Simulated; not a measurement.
Geometry relaxation, with input and output: C2H3BMg

The run: geometry relaxation of C2H3BMg. Method and program: RKS r2SCAN-D4/def2-SVP.

It belongs to a series of runs on one base structure; here: start relaxed. Figures and captions count atoms from 1; the log counts them from 0 in places.

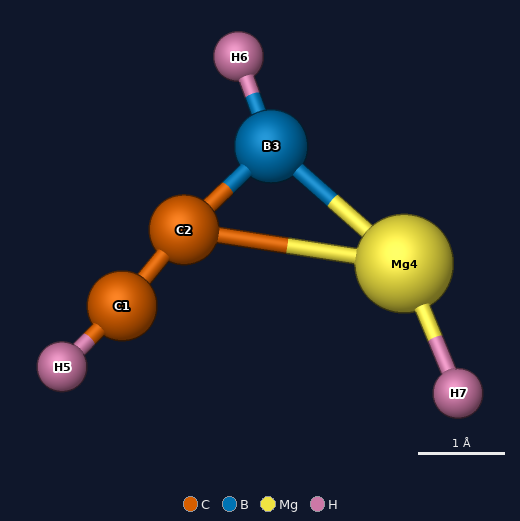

**Figure 1.** The starting structure (ball-and-stick view, seen at a tilt; atoms are numbered from 1 in the order of the input). Sticks mark near contacts.

Input file:
```yaml
crystal:
  periodic: [false, false, false]
  atoms:
    - { symbol: C, position_ang: [-1.62733, -0.18682, -0.26489] }
    - { symbol: C, position_ang: [-0.62034, -0.29441, 0.40942] }
    - { symbol: B, position_ang: [0.69593, -0.34878, 1.10092] }
    - { symbol: Mg, position_ang: [1.66894, 0.53095, -0.54737] }
    - { symbol: H, position_ang: [-2.54911, -0.1333, -0.77641] }
    - { symbol: H, position_ang: [0.71703, -0.79734, 2.18632] }
    - { symbol: H, position_ang: [1.71488, 1.2297, -2.10799] }
basis:
  gaussian: { orbitals: def2-SVP }
hamiltonian:
  xc: r2scan
  dispersion: d4
relax:
  f_tol: 0.02
  max_steps: 40
scf:
  lower_state_search: "off"
output:
  orbitals: {}
```

Hardware: 2 threads of Arm Neoverse N1, 16 GiB of memory available, shared host.

Launched with:
```bash
dft run input.yaml --threads 2 --pin off --max-ram 3072MiB --backend cpu --events-out ev --progress --plain --runs-dir out
```

The program's output:
```
The last accepted step is kept in [file] (removed where the run ends without a failure and the disk answers)
Engine: dft, aarch64-unknown-linux-gnu
Functional definition: r2SCAN
  parameter k0 = 0.174
  parameter k1 = 0.065
  parameter a1 = 4.9479
  exchange = r2scan_x(k0 = k0, k1 = k1, a1 = a1)
  correlation = r2scan_c
these checks for a lower state are left out or cut short: stability, starts, cluster_reference, orbital_swaps, neighbouring_geometries, increment
823 factors; their error is unknown
mean field evaluation 1: about -8227.5064 eV, gradient 4.1e1 eV
mean field evaluation 2: about -8220.9289 eV, gradient 6.1e1 eV
mean field evaluation 4: about -8232.8707 eV, gradient 1.1e1 eV
mean field evaluation 8: about -8233.1921 eV, gradient 1.1e-1 eV
mean field evaluation 16: about -8233.1921 eV, gradient 1.2e-5 eV
mean field -8233.19211027 eV, -302.5642293945 hartree, gradient 1.8e-6 eV, S^2 0.000000; 0 other end points of the search recorded, 0 dependent functions left out
the calculation of the forces begins
reference -8233.19212485 eV, -302.5642299303 hartree; 16, 16 occupied and 59, 59 virtual orbitals, 823 factors
relax step   1: F+E_penalty+E_count = -8233.22162364 eV  Δ(F+E_penalty+E_count) = +0.000e0 eV  max|allowed force component| = 1.212e0 eV/Å  Δτ_max = 0.0000 Å  (15 SCF iters, accepted)
these checks for a lower state are left out or cut short: stability, starts, cluster_reference, orbital_swaps, neighbouring_geometries, increment
823 factors; their error is unknown
mean field -8233.37862061 eV, -302.5710835228 hartree, gradient 8.7e-7 eV, S^2 0.000000; 0 other end points of the search recorded, 0 dependent functions left out
[... from here on the field's lines of each further geometry are left out, up to the last ...]
relax step   2: F+E_penalty+E_count = -8233.40766297 eV  Δ(F+E_penalty+E_count) = -1.860e-1 eV  max|allowed force component| = 4.352e-1 eV/Å  Δτ_max = 0.1941 Å  (20 SCF iters, accepted)
relax step   3: F+E_penalty+E_count = -8233.44038793 eV  Δ(F+E_penalty+E_count) = -3.272e-2 eV  max|allowed force component| = 1.163e-1 eV/Å  Δτ_max = 0.1805 Å  (20 SCF iters, accepted)
relax step   4: F+E_penalty+E_count = -8233.40342497 eV  Δ(F+E_penalty+E_count) = +3.696e-2 eV  max|allowed force component| = 5.407e-1 eV/Å  Δτ_max = 0.1534 Å  (19 SCF iters, rejected (line search))
relax step   5: F+E_penalty+E_count = -8233.44945411 eV  Δ(F+E_penalty+E_count) = -9.066e-3 eV  max|allowed force component| = 7.230e-2 eV/Å  Δτ_max = 0.0750 Å  (19 SCF iters, accepted)
relax step   6: F+E_penalty+E_count = -8233.45429654 eV  Δ(F+E_penalty+E_count) = -4.842e-3 eV  max|allowed force component| = 5.491e-2 eV/Å  Δτ_max = 0.0696 Å  (20 SCF iters, accepted)
relax step   7: F+E_penalty+E_count = -8233.46591070 eV  Δ(F+E_penalty+E_count) = -1.161e-2 eV  max|allowed force component| = 1.694e-1 eV/Å  Δτ_max = 0.1463 Å  (20 SCF iters, accepted)
relax step   8: F+E_penalty+E_count = -8233.47807071 eV  Δ(F+E_penalty+E_count) = -1.216e-2 eV  max|allowed force component| = 3.441e-1 eV/Å  Δτ_max = 0.1950 Å  (19 SCF iters, accepted)
relax step   9: F+E_penalty+E_count = -8233.48602739 eV  Δ(F+E_penalty+E_count) = -7.957e-3 eV  max|allowed force component| = 3.584e-1 eV/Å  Δτ_max = 0.1917 Å  (19 SCF iters, accepted)
relax step  10: F+E_penalty+E_count = -8233.48858349 eV  Δ(F+E_penalty+E_count) = -2.556e-3 eV  max|allowed force component| = 2.688e-1 eV/Å  Δτ_max = 0.1126 Å  (19 SCF iters, accepted)
relax step  11: F+E_penalty+E_count = -8233.49048722 eV  Δ(F+E_penalty+E_count) = -1.904e-3 eV  max|allowed force component| = 3.358e-1 eV/Å  Δτ_max = 0.1257 Å  (18 SCF iters, accepted)
relax step  12: F+E_penalty+E_count = -8233.49498104 eV  Δ(F+E_penalty+E_count) = -4.494e-3 eV  max|allowed force component| = 8.602e-2 eV/Å  Δτ_max = 0.0243 Å  (21 SCF iters, accepted)
the calculation of the forces begins
reference -8233.46816594 eV, -302.5743742533 hartree; 16, 16 occupied and 59, 59 virtual orbitals, 823 factors
relax step  13: F+E_penalty+E_count = -8233.49552695 eV  Δ(F+E_penalty+E_count) = -5.459e-4 eV  max|allowed force component| = 2.734e-2 eV/Å  Δτ_max = 0.0067 Å  (21 SCF iters, accepted)
these checks for a lower state are left out or cut short: stability, starts, cluster_reference, orbital_swaps, neighbouring_geometries, increment
823 factors; their error is unknown
mean field -8233.46820242 eV, -302.5743755938 hartree, gradient 1.6e-6 eV, S^2 0.000000; 0 other end points of the search recorded, 0 dependent functions left out
the calculation of the forces begins
reference -8233.46821827 eV, -302.5743761763 hartree; 16, 16 occupied and 59, 59 virtual orbitals, 823 factors
relax step  14: F+E_penalty+E_count = -8233.49557882 eV  Δ(F+E_penalty+E_count) = -5.187e-5 eV  max|allowed force component| = 6.173e-3 eV/Å  Δτ_max = 0.0023 Å  (13 SCF iters, accepted)
```

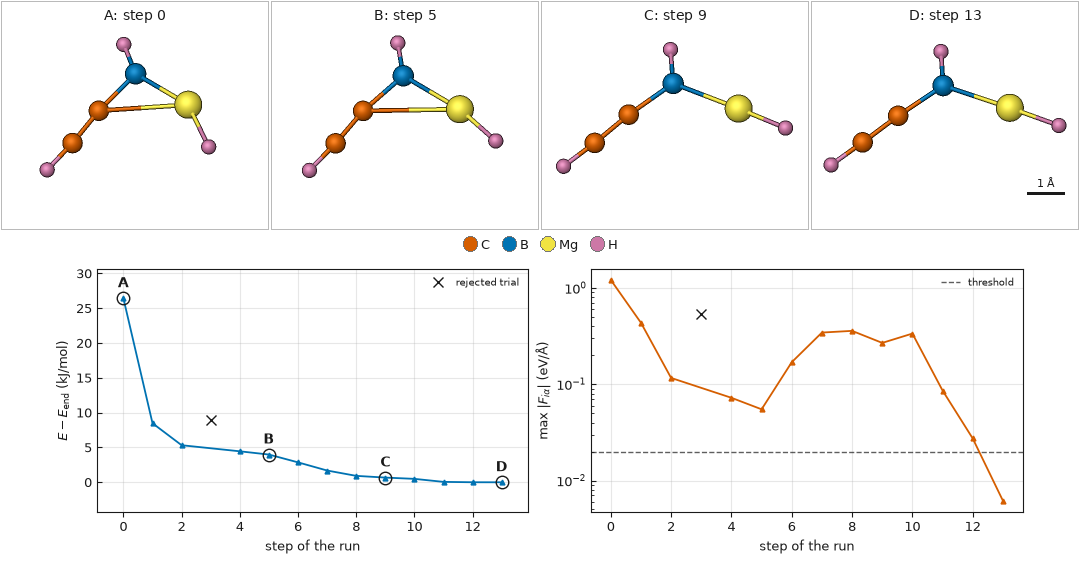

**Figure 2.** Frames of the relaxation (ball-and-stick view, seen at a tilt) above the curves, on which the letters mark them (the first geometry is step 0 here and step 1 in the log).

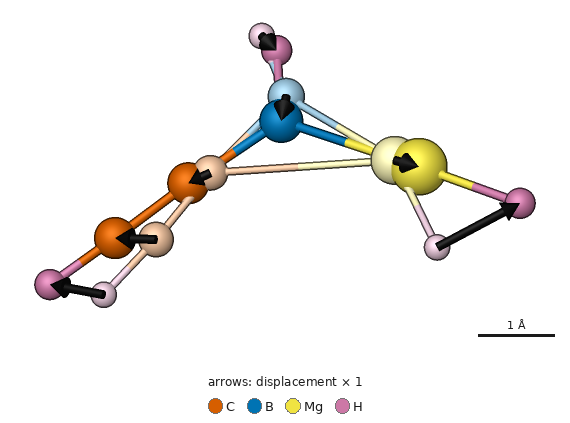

**Figure 3.** Start (faint) and end (solid) with the displacements as black arrows, at true length (ball-and-stick view, seen at a tilt). The two geometries are laid on each other by the best rigid fit. Over 13 geometry steps the energy falls by 26.4 kJ/mol. Largest force component: 1.2 eV/Å at the start, 0.0062 eV/Å at the end. The line search rejected the trial step at point 3 (counted from 0) and went back. The atom that moves furthest after the best rigid fit is H7 (1.25 Å). By element the largest moves are H 1.25 Å, C 0.60 Å, B 0.40 Å, Mg 0.38 Å. Among the contacts that change: C2–Mg4 2.615 → 3.261 Å, B3–Mg4 2.107 → 2.290 Å, B3–H6 1.175 → 1.214 Å, C1–H5 1.056 → 1.075 Å. Among the angles that change: C2–B3–Mg4 91.7° → 117.2°, Mg4–B3–H6 151.0° → 125.9°, B3–Mg4–H7 153.8° → 178.7°. (Atoms are counted from 1 in the order of the input.)

```
Total energy: -8233.49559467 eV, -302.5753822404 hartree
Atom 0 at    -2.112302    -0.397996     0.019729 Å, force     0.004342     0.000507     0.000542 eV/Å
Atom 1 at    -0.939792    -0.343427     0.396058 Å, force    -0.006173    -0.001351     0.000720 eV/Å
Atom 2 at     0.509743    -0.234229     0.764269 Å, force     0.000882     0.001500    -0.003220 eV/Å
Atom 3 at     1.917025     0.691510    -0.787053 Å, force     0.001074     0.000748    -0.001252 eV/Å
Atom 4 at    -3.142973    -0.458775    -0.281264 Å, force     0.000931     0.000221    -0.000101 eV/Å
Atom 5 at     0.829891    -0.645816     1.860184 Å, force    -0.000065    -0.001061     0.002438 eV/Å
Atom 6 at     2.938408     1.388732    -1.971924 Å, force    -0.000991    -0.000564     0.000872 eV/Å
Dipole moment:    -0.175789    -0.038873     0.015026 e Å
Checks for a lower state left out: stability, starts, cluster_reference, orbital_swaps, neighbouring_geometries, increment
```

Trajectory as extended XYZ (Å, eV, eV/Å), 14 frames, from step=1 to step=14:
```
7
Properties=species:S:1:pos:R:3:forces:R:3 step=1 energy=-8233.22162
C    -1.6273   -0.1868   -0.2649   -0.8687   0.1490  -0.7220
C    -0.6203   -0.2944    0.4094    1.1154  -0.2572   1.0740
B     0.6959   -0.3488    1.1009   -0.3648  -0.3077   0.5578
Mg    1.6689    0.5310   -0.5474    0.4552   0.6107  -1.2123
H    -2.5491   -0.1333   -0.7764   -0.7081   0.0687  -0.4572
H     0.7170   -0.7973    2.1863    0.1787  -0.2969   0.7727
H     1.7149    1.2297   -2.1080    0.1924   0.0333  -0.0130
7
Properties=species:S:1:pos:R:3:forces:R:3 step=2 energy=-8233.40766
C    -1.6757   -0.2053   -0.2423    0.0997   0.0371  -0.0460
C    -0.6590   -0.3177    0.4521   -0.1480  -0.1064   0.1957
B     0.6717   -0.3642    1.1347   -0.1323  -0.0677   0.0857
Mg    1.6325    0.5656   -0.6317    0.1059   0.2155  -0.4352
H    -2.6035   -0.1452   -0.7754   -0.1340   0.0191  -0.1041
H     0.7473   -0.8203    2.2407    0.1377  -0.0458   0.1665
H     1.8866    1.2871   -2.1780    0.0710  -0.0518   0.1374
7
Properties=species:S:1:pos:R:3:forces:R:3 step=3 energy=-8233.44039
C    -1.7316   -0.2273   -0.2142    0.0436   0.0222  -0.0309
C    -0.7123   -0.3387    0.4811   -0.1163  -0.0636   0.0929
B     0.6430   -0.3662    1.1259   -0.0446   0.0152  -0.0343
Mg    1.5964    0.5934   -0.6940    0.0746   0.0306  -0.0500
H    -2.6616   -0.1658   -0.7544    0.0434  -0.0063   0.0321
H     0.8017   -0.8129    2.2401    0.0273   0.0496  -0.1127
H     2.0644    1.3176   -2.1844   -0.0280  -0.0476   0.1030
7
Properties=species:S:1:pos:R:3:forces:R:3 step=4 energy=-8233.40343 accepted=F
C    -1.7813   -0.2432   -0.1997   -0.1053  -0.0484   0.0691
C    -0.7889   -0.3632    0.5209    0.0717   0.1332  -0.1224
B     0.5811   -0.3255    1.0781    0.5407  -0.1353   0.1631
Mg    1.6607    0.5827   -0.6569   -0.0340   0.1040  -0.0979
H    -2.6855   -0.1770   -0.7532   -0.5037   0.0009  -0.2541
H     0.9053   -0.7718    2.1346   -0.0820  -0.1200   0.3905
H     2.1087    1.2981   -2.1239    0.1125   0.0656  -0.1482
7
Properties=species:S:1:pos:R:3:forces:R:3 step=5 energy=-8233.44945
C    -1.7755   -0.2420   -0.1974    0.0301  -0.0195   0.0538
C    -0.7544   -0.3529    0.4938   -0.0344  -0.0006  -0.0723
B     0.6224   -0.3636    1.0877    0.0152   0.0548   0.0455
Mg    1.6399    0.6023   -0.6920    0.0157  -0.0248   0.0007
H    -2.7069   -0.1828   -0.7318   -0.0282  -0.0055   0.0126
H     0.8391   -0.7820    2.1999   -0.0196  -0.0180  -0.0355
H     2.1354    1.3210   -2.1603    0.0212   0.0136  -0.0048
7
Properties=species:S:1:pos:R:3:forces:R:3 step=6 energy=-8233.45430
C    -1.8033   -0.2542   -0.1824   -0.0053  -0.0090   0.0179
C    -0.7640   -0.3491    0.4819   -0.0165  -0.0135   0.0128
B     0.6168   -0.3483    1.0683   -0.0150   0.0124   0.0018
Mg    1.6582    0.6045   -0.7006    0.0549   0.0141  -0.0172
H    -2.7482   -0.2072   -0.6945   -0.0089  -0.0056   0.0106
H     0.8371   -0.7762    2.1762   -0.0210  -0.0025  -0.0216
H     2.2033    1.3305   -2.1489    0.0118   0.0039  -0.0044
7
Properties=species:S:1:pos:R:3:forces:R:3 step=7 energy=-8233.46591
C    -1.8742   -0.2837   -0.1448    0.1168  -0.0233   0.1133
C    -0.8001   -0.3482    0.4681   -0.1694   0.0095  -0.1055
B     0.5985   -0.3255    1.0142   -0.0517   0.0108  -0.0349
Mg    1.7393    0.6250   -0.7069    0.0199   0.0132  -0.0285
H    -2.8438   -0.2603   -0.6148    0.0705  -0.0059   0.0408
H     0.8326   -0.7561    2.1191   -0.0071   0.0008  -0.0088
H     2.3478    1.3489   -2.1350    0.0211  -0.0053   0.0236
7
Properties=species:S:1:pos:R:3:forces:R:3 step=8 energy=-8233.47807
C    -1.9553   -0.3194   -0.0969    0.2559  -0.0274   0.1871
C    -0.8453   -0.3492    0.4539   -0.3441   0.0269  -0.2145
B     0.5738   -0.2975    0.9444   -0.0917   0.0150  -0.0913
Mg    1.8040    0.6469   -0.7276    0.0222   0.0209  -0.0376
H    -2.9500   -0.3232   -0.5165    0.1372  -0.0031   0.0611
H     0.8341   -0.7259    2.0430    0.0153  -0.0161   0.0537
H     2.5387    1.3683   -2.1005    0.0052  -0.0161   0.0416
7
Properties=species:S:1:pos:R:3:forces:R:3 step=9 energy=-8233.48603
C    -2.0297   -0.3526   -0.0514    0.2737  -0.0269   0.1899
C    -0.8918   -0.3513    0.4400   -0.3584   0.0423  -0.2279
B     0.5457   -0.2697    0.8753   -0.1197  -0.0169  -0.1069
Mg    1.8548    0.6607   -0.7561    0.0409   0.0532  -0.0555
H    -3.0452   -0.3821   -0.4217    0.2060   0.0035   0.0749
H     0.8421   -0.6928    1.9692   -0.0011  -0.0042   0.0436
H     2.7241    1.3877   -2.0554   -0.0414  -0.0510   0.0820
7
Properties=species:S:1:pos:R:3:forces:R:3 step=10 energy=-8233.48858
C    -2.0679   -0.3717   -0.0244    0.0924  -0.0270   0.1041
C    -0.9135   -0.3526    0.4210   -0.2205   0.0018  -0.1590
B     0.5332   -0.2622    0.8243   -0.1597   0.0718  -0.0168
Mg    1.8745    0.7058   -0.7573    0.0893  -0.0138  -0.1107
H    -3.0977   -0.4171   -0.3560    0.2688   0.0160   0.0792
H     0.8387   -0.6753    1.9222    0.0038  -0.0266  -0.0034
H     2.8328    1.3731   -2.0298   -0.0740  -0.0222   0.1067
7
Properties=species:S:1:pos:R:3:forces:R:3 step=11 energy=-8233.49049
C    -2.1123   -0.3932    0.0091   -0.1296  -0.0344   0.0200
C    -0.9419   -0.3447    0.4001   -0.0610   0.0505  -0.0718
B     0.5121   -0.2294    0.7705   -0.1223  -0.1016  -0.0217
Mg    1.9287    0.6694   -0.7899    0.0560   0.1086  -0.0814
H    -3.1561   -0.4633   -0.2766    0.3358   0.0279   0.0741
H     0.8267   -0.6472    1.8672   -0.0005   0.0347  -0.0172
H     2.9428    1.4084   -1.9804   -0.0786  -0.0855   0.0980
7
Properties=species:S:1:pos:R:3:forces:R:3 step=12 energy=-8233.49498
C    -2.1111   -0.3950    0.0134   -0.0201  -0.0087   0.0110
C    -0.9404   -0.3426    0.3934    0.0226  -0.0067   0.0266
B     0.5065   -0.2353    0.7647    0.0860   0.0303  -0.0379
Mg    1.9187    0.6912   -0.7900   -0.0517  -0.0325   0.0601
H    -3.1438   -0.4620   -0.2736   -0.0518   0.0034  -0.0300
H     0.8316   -0.6444    1.8597   -0.0161  -0.0060   0.0076
H     2.9386    1.3882   -1.9676    0.0311   0.0203  -0.0374
7
Properties=species:S:1:pos:R:3:forces:R:3 step=13 energy=-8233.49553
C    -2.1118   -0.3971    0.0177    0.0139  -0.0049   0.0176
C    -0.9403   -0.3443    0.3979   -0.0116   0.0097  -0.0273
B     0.5099   -0.2339    0.7634   -0.0047  -0.0067   0.0130
Mg    1.9176    0.6916   -0.7874   -0.0044  -0.0015   0.0023
H    -3.1433   -0.4594   -0.2798   -0.0027   0.0010  -0.0037
H     0.8292   -0.6456    1.8597    0.0069   0.0009   0.0009
H     2.9388    1.3888   -1.9715    0.0027   0.0015  -0.0028
7
Properties=species:S:1:pos:R:3:forces:R:3 step=14 energy=-8233.49558
C    -2.1123   -0.3980    0.0197    0.0043   0.0005   0.0005
C    -0.9398   -0.3434    0.3961   -0.0062  -0.0014   0.0007
B     0.5097   -0.2342    0.7643    0.0009   0.0015  -0.0032
Mg    1.9170    0.6915   -0.7871    0.0011   0.0007  -0.0013
H    -3.1430   -0.4588   -0.2813    0.0009   0.0002  -0.0001
H     0.8299   -0.6458    1.8602   -0.0001  -0.0011   0.0024
H     2.9384    1.3887   -1.9719   -0.0010  -0.0006   0.0009
```

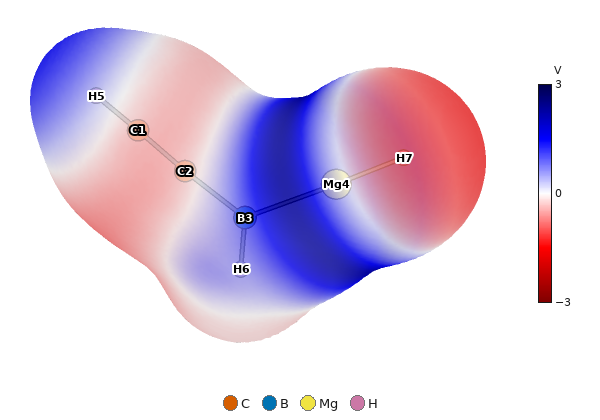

**Figure 4.** The molecular electrostatic potential painted on the density surface at 0.001 e/bohr³, seen at a tilt; red is negative and blue positive. A positive charge is drawn to the negative regions and a negative charge to the positive ones.

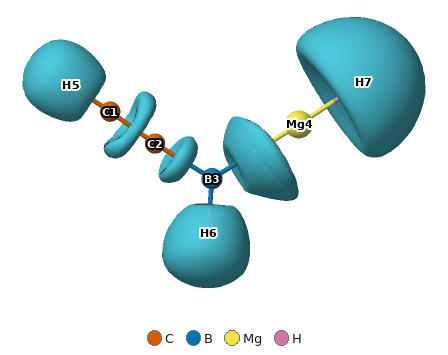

**Figure 5.** Isosurface of the ELF at 0.85 (cyan), seen at a tilt. Only the valence region is drawn (cores and ρ < 0.01 e/Å³ removed). Values along some short contacts: C–C (1.23 Å): the ELF peaks at about 0.85 between the atoms; a multiple bond by its length, whose ELF region spreads away from the axis. C–B (1.50 Å): the ELF peaks at about 0.95 between the atoms, as expected for localised, shared-pair bonding.

Summary:

| quantity | value |
| --- | --- |
| outcome | converged |
| total energy | −8233.4956 eV |
| mean-field energy | −8233.4682 eV |
| largest force (length of the vector) at the end | 0.006 eV/Å |
| wall time | 31 s (CPU time 58 s) |
| peak memory | 0.12 GiB |
